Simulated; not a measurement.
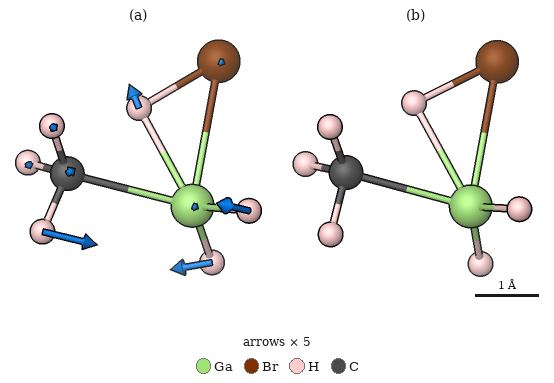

The structure of CH₆BrGa before (left) and after (right) a constrained relaxation, at one scale. The blue arrows give the displacements, magnified 5 times.

A ball-and-stick model, seen at a tilt.

The reaction that was planned forms Ga1–C6, Br2–H5 and breaks Ga1–Br2, H5–C6 (atoms numbered from 1 in input order).

Theory: RKS PBE0-D4/def2-SVP. (held fixed: the distance between atoms 1 (Ga) and 6 (C), the distance between atoms 2 (Br) and 5 (H), the distance between atoms 1 (Ga) and 2 (Br), the distance between atoms 5 (H) and 6 (C), counting from 1; force threshold 0.04 eV/Å; at most 150 steps)

Q: Describe what moved and what it gained.

A: The atom that moves furthest after the best rigid fit is an H atom (0.19 Å). Largest moves by element: H 0.19 Å, C 0.04 Å, Ga 0.02 Å, Br 0.02 Å. Some distances before and after: Ga–H 1.816 → 1.923 Å, Ga–H 1.548 → 1.561 Å, C–H 1.101 → 1.106 Å. Bond angles that change, for instance: H–Ga–H 118.7° → 128.6°, Ga–C–H 101.3° → 92.0°, H–Ga–C 117.3° → 111.4°. The energy falls by 2.50 kcal/mol in 3 geometry steps. The largest force component left free by the constraints goes from 0.45 to 0.0076 eV/Å.

Timing: the PBE0-D4/def2-SVP run behind this (9 atoms in its input) took 7.5 s on 4 threads of Arm Neoverse V2. Launch command: `dft run in.yaml --threads 4 --pin off --events-out ev --progress --plain --max-ram 9574MiB`. The host was shared, and the program was a development build.
